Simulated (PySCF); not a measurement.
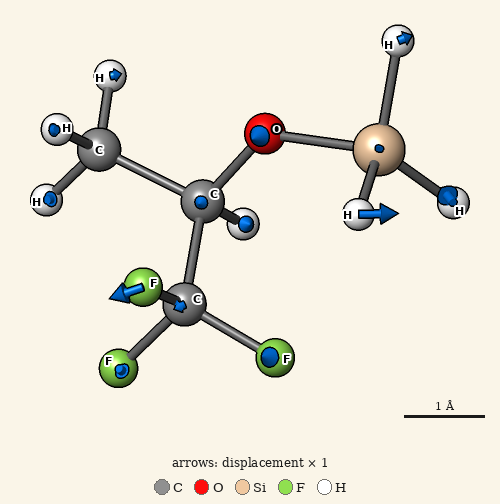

A relaxation of C$_{3}$H$_{7}$F$_{3}$OSi. The starting structure is drawn; blue arrows show the displacements, at their true length. The two geometries are superimposed by the best rigid fit.

Style: ball-and-stick. Shown at a tilt.

The start comes from GFN2-xTB. Its atoms were then displaced at random by about 0.01 Å.

These are results of PBE0-D3(BJ)/def2-SVP geometry optimisation, gas phase (PySCF 2.14.0, density-fitted response routines), not measurements. 

**What happened in the run?**

The energy falls by 23.6 kJ/mol in 8 geometry steps. The atom that moves furthest after the best rigid fit is an H atom (0.53 Å). Largest moves by element: H 0.53 Å, F 0.49 Å, O 0.41 Å, C 0.17 Å, Si 0.08 Å. Near-neighbour distances that change, for instance: H–Si 1.423 → 1.489 Å, H–Si 1.436 → 1.497 Å, C–O 1.365 → 1.395 Å, C–C 1.494 → 1.513 Å. Among the angles between lasting bonds that change: O–Si–H 97.1° → 106.3°, H–Si–H 117.1° → 110.5°, C–O–Si 132.7° → 126.7°. Among other motions, groups turn about C–O by about 35°, O–Si by about 25°. Cost: 3.1 min on 1 thread of Intel(R) Xeon(R) Processor @ 2.50GHz, on a shared host.
